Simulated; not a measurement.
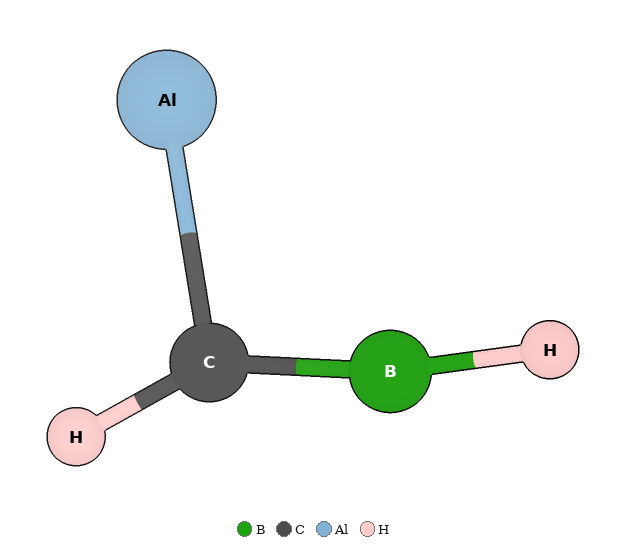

The geometry was computed by an optimisation with PBE0-D4/def2-TZVP. No frequency run is at hand to confirm it as a minimum. Level of theory: RKS PBE0-D4/def2-TZVPP.

Q: Estimate the HOMO energy (Kohn–Sham orbital).

A: −6.02 eV.

Q: Estimate the HOMO–LUMO gap.

A: 4.10 eV.

The PBE0-D4/def2-TZVPP run behind this (5 atoms in its input) needed 1.4 s (wall time) on 2 threads of Arm Neoverse V1. The host was shared with other jobs. The program was a development build.
